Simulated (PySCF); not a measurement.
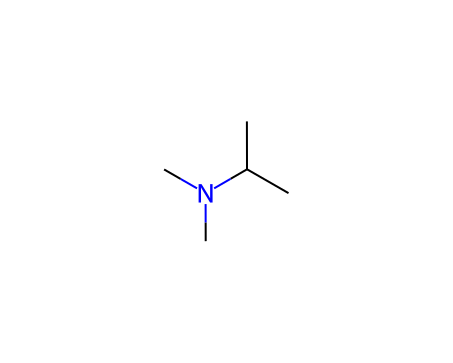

(Drawn from a calculation with PySCF.)

2D structure.

Write the SMILES.

CC(C)N(C)C

What is the molecular formula?

C5H13N.

An optimisation with PBE0-D3(BJ)/def2-SVP gave a structure of which point group?

C1. Other conformers may differ.

The PBE0-D3(BJ)/def2-SVP geometry optimisation behind this (19 atoms in its input) needed 2.5 min of wall time on one thread (processor not recorded).
